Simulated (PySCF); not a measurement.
Geometry relaxation, with input and output: GeH3F (charge +1) (part 2 of 2)

The same run, continued: GeH3F, charge +1, multiplicity 2; HF/6-31G*, UHF (PySCF 2.14.0). The atoms were displaced at random from an optimised geometry. The geometry is that of the parent species in another charge or spin state.

Geometry of the input (Å):
```
F  -1.0731  0.4561  1.1970
Ge 0.0675  -0.0217  -0.0516
H  1.3129  -0.4985  0.6768
H  -0.6367  -1.2056  -0.8601
H  0.3209  1.1482  -0.9396
```

## The program's output, continued
```
----------------------------------------------
cycle 10: E = -2175.88120142  dE = -1.53128e-06  norm(grad) = 0.000145922
Step    9 : Displace = 3.471e-03/6.541e-03 (rms/max) Trust = 3.000e-01 (=) Grad = 6.526e-05/9.298e-05 (rms/max) E (change) = -2175.8812014160 (-1.531e-06) Quality = 1.256
Hessian Eigenvalues: 5.44882e-03 5.00000e-02 5.00000e-02 ... 1.99642e-01 3.77299e-01 4.07313e-01

Geometry optimization cycle 11
Cartesian coordinates (Angstrom)
 Atom        New coordinates             dX        dY        dZ
   F  -1.076489   0.468217   1.188121   -0.000402 -0.001192 -0.001062
  Ge   0.237635   0.286987   0.181276    0.000730  0.000555  0.000124
   H   1.316405  -0.635892   0.711129    0.001030  0.000956  0.000173
   H  -0.716060  -1.431070  -1.022724   -0.002529 -0.001259  0.000390
   H   0.230115   1.190338  -1.035337    0.001171  0.000940  0.000376
converged SCF energy = -2175.88120200342  <S^2> = 0.75059433  2S+1 = 2.0005942
--------------- SecondOrderUHF_Scanner gradients ---------------
         x                y                z
0 F     0.0000386264     0.0000364634     0.0000119129
1 Ge    -0.0000670466     0.0000116400     0.0000690756
2 H    -0.0000055223    -0.0000070680    -0.0000260144
3 H     0.0000309160    -0.0000178638    -0.0000404676
4 H     0.0000030265    -0.0000231715    -0.0000145065
----------------------------------------------
cycle 11: E = -2175.881202  dE = -5.87407e-07  norm(grad) = 0.000129584
Step   10 : Displace = 1.789e-03/2.687e-03 (rms/max) Trust = 3.000e-01 (=) Grad = 5.795e-05/9.696e-05 (rms/max) E (change) = -2175.8812020034 (-5.874e-07) Quality = 1.538
Hessian Eigenvalues: 7.19518e-03 3.68102e-02 5.00000e-02 ... 1.98913e-01 3.77027e-01 4.07122e-01

Geometry optimization cycle 12
Cartesian coordinates (Angstrom)
 Atom        New coordinates             dX        dY        dZ
   F  -1.077298   0.465635   1.185833   -0.000809 -0.002582 -0.002289
  Ge   0.238587   0.287117   0.180773    0.000952  0.000130 -0.000503
   H   1.317911  -0.634745   0.711309    0.001506  0.001147  0.000180
   H  -0.719318  -1.430997  -1.020424   -0.003258  0.000072  0.002300
   H   0.231724   1.191570  -1.035025    0.001609  0.001232  0.000312
converged SCF energy = -2175.88120259159  <S^2> = 0.75059027  2S+1 = 2.0005902
--------------- SecondOrderUHF_Scanner gradients ---------------
         x                y                z
0 F     0.0000210769     0.0000083092    -0.0000084688
1 Ge    -0.0000347705     0.0000246428     0.0000552475
2 H     0.0000042773    -0.0000002918    -0.0000186672
3 H     0.0000000822    -0.0000201109    -0.0000218471
4 H     0.0000093341    -0.0000125493    -0.0000062644
----------------------------------------------
cycle 12: E = -2175.88120259  dE = -5.88171e-07  norm(grad) = 8.35823e-05
Step   11 : Displace = 2.727e-03/3.816e-03 (rms/max) Trust = 3.000e-01 (=) Grad = 3.738e-05/6.977e-05 (rms/max) E (change) = -2175.8812025916 (-5.882e-07) Quality = 1.260
Hessian Eigenvalues: 7.65793e-03 2.59421e-02 5.00000e-02 ... 1.98692e-01 3.77481e-01 4.06905e-01

Geometry optimization cycle 13
Cartesian coordinates (Angstrom)
 Atom        New coordinates             dX        dY        dZ
   F  -1.077662   0.464427   1.184793   -0.000363 -0.001208 -0.001039
  Ge   0.238787   0.286751   0.180241    0.000200 -0.000366 -0.000532
   H   1.318312  -0.634572   0.711305    0.000402  0.000173 -0.000004
   H  -0.719959  -1.429864  -1.018775   -0.000641  0.001133  0.001649
   H   0.232126   1.191838  -1.035100    0.000402  0.000268 -0.000075
converged SCF energy = -2175.88120271879  <S^2> = 0.75059439  2S+1 = 2.0005943
--------------- SecondOrderUHF_Scanner gradients ---------------
         x                y                z
0 F     0.0000038550    -0.0000005043    -0.0000047308
1 Ge    -0.0000043619     0.0000073338     0.0000206186
2 H     0.0000007336     0.0000026299    -0.0000067327
3 H    -0.0000042600    -0.0000078647    -0.0000058087
4 H     0.0000040332    -0.0000015946    -0.0000033464
----------------------------------------------
cycle 13: E = -2175.88120272  dE = -1.27204e-07  norm(grad) = 2.70549e-05
Step   12 : Displace = 1.260e-03/2.012e-03 (rms/max) Trust = 3.000e-01 (=) Grad = 1.210e-05/2.231e-05 (rms/max) E (change) = -2175.8812027188 (-1.272e-07) Quality = 1.218
Hessian Eigenvalues: 5.49259e-03 2.89873e-02 5.00000e-02 ... 1.98514e-01 3.77237e-01 4.05966e-01

Geometry optimization cycle 14
Cartesian coordinates (Angstrom)
 Atom        New coordinates             dX        dY        dZ
   F  -1.077718   0.464228   1.184628   -0.000056 -0.000199 -0.000165
  Ge   0.238725   0.286533   0.180039   -0.000063 -0.000218 -0.000202
   H   1.318273  -0.634682   0.711270   -0.000039 -0.000110 -0.000035
   H  -0.719736  -1.429261  -1.018282    0.000223  0.000603  0.000493
   H   0.232060   1.191762  -1.035190   -0.000066 -0.000075 -0.000090
converged SCF energy = -2175.88120273248  <S^2> = 0.75059727  2S+1 = 2.0005972
--------------- SecondOrderUHF_Scanner gradients ---------------
         x                y                z
0 F     0.0000003860    -0.0000006097    -0.0000011673
1 Ge    -0.0000001622     0.0000015459     0.0000011941
2 H     0.0000007144     0.0000000159     0.0000000403
3 H    -0.0000011414    -0.0000007627    -0.0000003235
4 H     0.0000002032    -0.0000001895     0.0000002564
----------------------------------------------
cycle 14: E = -2175.88120273  dE = -1.36911e-08  norm(grad) = 2.89304e-06
```

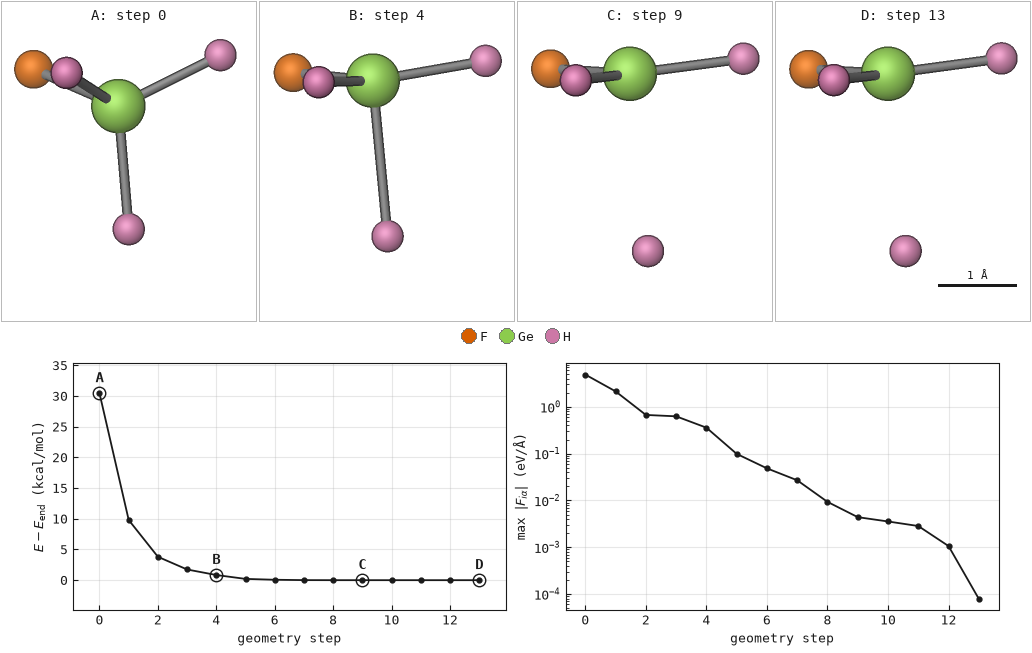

Frames of the relaxation (ball-and-stick view, seen at a tilt) above the curves, on which the letters mark them (steps are counted from 0).

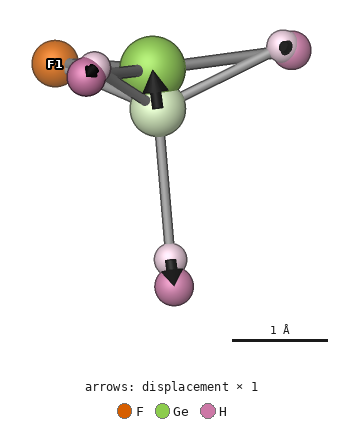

Start (faint) and end (solid) with the displacements as black arrows, at true length (ball-and-stick view, seen at a tilt). The two geometries are laid on each other by the best rigid fit. The largest move after the best rigid fit is that of Ge2, 0.42 Å. By element the largest moves are Ge 0.42 Å, H 0.29 Å, F 0.02 Å. Distances before and after: Ge2–H4 1.597 → 2.302 Å, F1–Ge2 1.757 → 1.665 Å, Ge2–H5 1.490 → 1.515 Å, Ge2–H3 1.520 → 1.515 Å. Bonds break: Ge2–H4 (1.60 → 2.30 Å). Among the angles that change: H3–Ge2–H5 113.1° → 130.3°, F1–Ge2–H3 106.1° → 114.6°, F1–Ge2–H5 108.7° → 114.6°. Over 13 geometry steps the energy falls by 30.5 kcal/mol. The largest force component goes from 4.9 to under 0.0001 eV/Å. (Atoms are counted from 1 in the order of the input.)

```
Step   13 : Displace = 4.127e-04/8.090e-04 (rms/max) Trust = 3.000e-01 (=) Grad = 1.294e-06/1.960e-06 (rms/max) E (change) = -2175.8812027325 (-1.369e-08) Quality = 1.089
Hessian Eigenvalues: 5.49259e-03 2.89873e-02 5.00000e-02 ... 1.98514e-01 3.77237e-01 4.05966e-01
Converged! =D

converged: True
F          -1.07771778        0.46422767        1.18462767
Ge          0.23872469        0.28653331        0.18003865
H           1.31827348       -0.63468207        0.71127000
H          -0.71973573       -1.42926127       -1.01828154
H           0.23206033        1.19176235       -1.03518978

WARN: HOMO -0.24222564687955 >= LUMO -0.24222564687955

converged SCF energy = -2175.88120273249  <S^2> = 0.75059736  2S+1 = 2.0005973
E(HF) = -2175.881202732
frequencies (1/cm) [ 234.4  347.7  356.7  648.9  755.1  859.7  891.8 2351.5 2400.9]
temperature 298.1500 [K]
pressure 101325.00 [Pa]
Rotational constants [GHz] 55.69769 10.59263 10.28078
Symmetry number 1
Zero-point energy (ZPE) 0.02015 [Eh]   52914.406 [J/mol]
                           tot       elec      trans        rot        vib
Entropy [J/mol/K]       282.492      5.763    165.495     89.951     21.283
Cv [J/mol/K]             57.000      0.000     12.472     12.472     32.057
Cp [J/mol/K]             65.314      0.000     20.786     12.472     32.057
Internal energy [J/mol]                      3718.434   3718.434  57043.534
Internal energy [Eh]   -2175.85664  -2175.88120
Enthalpy [J/mol]                             6197.391   3718.434  57043.534
Enthalpy [Eh]          -2175.85570
Gibbs free energy [J/mol]                  -43144.838 -23100.502  50697.947
Gibbs free energy [Eh] -2175.88778
```

## Trajectory as extended XYZ (Å, eV, eV/Å), 14 frames, from step=0 to step=13
```
5
Properties=species:S:1:pos:R:3:forces:R:3 step=0 energy=-59207.42322
F    -1.0731    0.4561    1.1970    1.2776  -1.1468  -2.1671
Ge    0.0675   -0.0217   -0.0516    0.3451   4.0968   4.8725
H     1.3129   -0.4985    0.6768    0.0163  -1.2253  -0.0796
H    -0.6367   -1.2056   -0.8601   -1.0937  -1.9993  -1.3246
H     0.3209    1.1482   -0.9396   -0.5453   0.2745  -1.3012
5
Properties=species:S:1:pos:R:3:forces:R:3 step=1 energy=-59208.31865
F    -1.0897    0.4163    1.1523    0.0123  -0.3050  -0.3923
Ge    0.1233    0.0880    0.0370    1.2723   2.1325   1.6761
H     1.3281   -0.6012    0.6957   -0.3739  -0.3830  -0.3045
H    -0.6388   -1.2060   -0.8389   -0.5798  -1.0486  -0.7270
H     0.2687    1.1815   -1.0236   -0.3310  -0.3959  -0.2523
5
Properties=species:S:1:pos:R:3:forces:R:3 step=2 energy=-59208.57856
F    -1.1364    0.3603    1.1131   -0.1758   0.2389   0.3581
Ge    0.2184    0.2527    0.1585    0.2909   0.0460  -0.2454
H     1.2897   -0.6991    0.6399    0.1682   0.1250   0.2397
H    -0.5934   -1.1415   -0.7949   -0.3442  -0.6698  -0.4856
H     0.2133    1.1062   -1.0940    0.0608   0.2600   0.1332
5
Properties=species:S:1:pos:R:3:forces:R:3 step=3 energy=-59208.66832
F    -1.1012    0.4203    1.1520   -0.0129  -0.0646  -0.0513
Ge    0.1891    0.1949    0.1165    0.2933   0.6257   0.4253
H     1.3110   -0.6484    0.6828   -0.0038  -0.1461  -0.0063
H    -0.6398   -1.2488   -0.8794   -0.2049  -0.3732  -0.2623
H     0.2325    1.1607   -1.0495   -0.0716  -0.0418  -0.1053
5
Properties=species:S:1:pos:R:3:forces:R:3 step=4 energy=-59208.70741
F    -1.0964    0.4326    1.1607    0.0781  -0.0544  -0.0933
Ge    0.2038    0.2195    0.1327    0.0947   0.3582   0.3370
H     1.3102   -0.6539    0.6904   -0.0221  -0.0575  -0.0221
H    -0.6502   -1.2844   -0.9108   -0.1245  -0.2246  -0.1561
H     0.2241    1.1648   -1.0505   -0.0261  -0.0217  -0.0656
5
Properties=species:S:1:pos:R:3:forces:R:3 step=5 energy=-59208.73477
F    -1.0848    0.4465    1.1703   -0.0563   0.0138   0.0536
Ge    0.2242    0.2564    0.1588    0.0337   0.0796   0.0156
H     1.3037   -0.6565    0.6987    0.0506  -0.0102   0.0084
H    -0.6673   -1.3371   -0.9554   -0.0563  -0.0987  -0.0671
H     0.2158    1.1693   -1.0500    0.0284   0.0154  -0.0105
5
Properties=species:S:1:pos:R:3:forces:R:3 step=6 energy=-59208.74092
F    -1.0815    0.4576    1.1801    0.0235   0.0032  -0.0111
Ge    0.2303    0.2705    0.1687   -0.0261   0.0121   0.0404
H     1.3075   -0.6520    0.7045    0.0080   0.0273  -0.0091
H    -0.6828   -1.3740   -0.9845   -0.0303  -0.0484  -0.0309
H     0.2180    1.1765   -1.0464    0.0249   0.0058   0.0106
5
Properties=species:S:1:pos:R:3:forces:R:3 step=7 energy=-59208.74341
F    -1.0761    0.4670    1.1871   -0.0269   0.0008   0.0163
Ge    0.2338    0.2798    0.1763    0.0109   0.0131  -0.0033
H     1.3107   -0.6423    0.7092    0.0179  -0.0038  -0.0009
H    -0.7006   -1.4103   -1.0111   -0.0120  -0.0141  -0.0068
H     0.2238    1.1843   -1.0390    0.0102   0.0040  -0.0053
5
Properties=species:S:1:pos:R:3:forces:R:3 step=8 energy=-59208.74376
F    -1.0761    0.4697    1.1896    0.0061  -0.0047  -0.0093
Ge    0.2358    0.2847    0.1800   -0.0022   0.0040   0.0087
H     1.3141   -0.6386    0.7106   -0.0010   0.0042  -0.0023
H    -0.7095   -1.4251   -1.0209   -0.0054  -0.0030   0.0005
H     0.2273    1.1880   -1.0368    0.0024  -0.0005   0.0024
5
Properties=species:S:1:pos:R:3:forces:R:3 step=9 energy=-59208.74380
F    -1.0761    0.4694    1.1892   -0.0026  -0.0027  -0.0013
Ge    0.2369    0.2864    0.1812    0.0044   0.0003  -0.0019
H     1.3154   -0.6368    0.7110    0.0006   0.0009   0.0008
H    -0.7135   -1.4298   -1.0231   -0.0029   0.0001   0.0021
H     0.2289    1.1894   -1.0357    0.0005   0.0015   0.0003
5
Properties=species:S:1:pos:R:3:forces:R:3 step=10 energy=-59208.74381
F    -1.0765    0.4682    1.1881   -0.0020  -0.0019  -0.0006
Ge    0.2376    0.2870    0.1813    0.0034  -0.0006  -0.0036
H     1.3164   -0.6359    0.7111    0.0003   0.0004   0.0013
H    -0.7161   -1.4311   -1.0227   -0.0016   0.0009   0.0021
H     0.2301    1.1903   -1.0353   -0.0002   0.0012   0.0007
5
Properties=species:S:1:pos:R:3:forces:R:3 step=11 energy=-59208.74383
F    -1.0773    0.4656    1.1858   -0.0011  -0.0004   0.0004
Ge    0.2386    0.2871    0.1808    0.0018  -0.0013  -0.0028
H     1.3179   -0.6347    0.7113   -0.0002   0.0000   0.0010
H    -0.7193   -1.4310   -1.0204    0.0000   0.0010   0.0011
H     0.2317    1.1916   -1.0350   -0.0005   0.0006   0.0003
5
Properties=species:S:1:pos:R:3:forces:R:3 step=12 energy=-59208.74383
F    -1.0777    0.4644    1.1848   -0.0002   0.0000   0.0002
Ge    0.2388    0.2868    0.1802    0.0002  -0.0004  -0.0011
H     1.3183   -0.6346    0.7113    0.0000  -0.0001   0.0003
H    -0.7200   -1.4299   -1.0188    0.0002   0.0004   0.0003
H     0.2321    1.1918   -1.0351   -0.0002   0.0001   0.0002
5
Properties=species:S:1:pos:R:3:forces:R:3 step=13 energy=-59208.74383
F    -1.0777    0.4642    1.1846    0.0000   0.0000   0.0001
Ge    0.2387    0.2865    0.1800    0.0000  -0.0001  -0.0001
H     1.3183   -0.6347    0.7113    0.0000   0.0000   0.0000
H    -0.7197   -1.4293   -1.0183    0.0001   0.0000   0.0000
H     0.2321    1.1918   -1.0352    0.0000   0.0000   0.0000
```

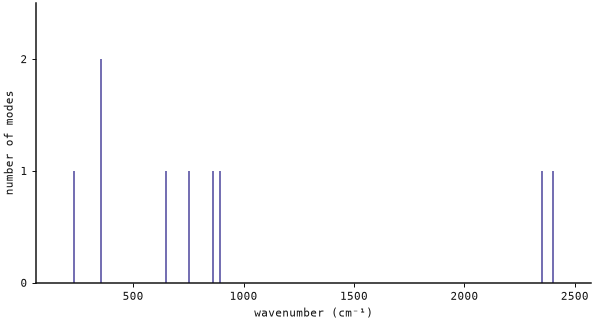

Harmonic vibrational wavenumbers from the force constants; neighbouring modes closer than 10 cm⁻¹ are counted in one stick. 9 modes from 234 to 2401 cm⁻¹, none imaginary.

## Key numbers

```tsv
quantity	value
outcome	converged
total energy	−2175.881203 hartree
basis functions	52
⟨S²⟩	0.751
zero-point energy	0.020154 hartree
wavenumbers, lowest and highest	234 and 2401 cm⁻¹
hardware	1 thread of Intel Xeon (Sapphire Rapids), 16 GiB of memory available, shared host
wall time	60 s
peak memory	0.15 GiB
```

## Notes

Also noted for this run: dipole of an ion depends on the origin.
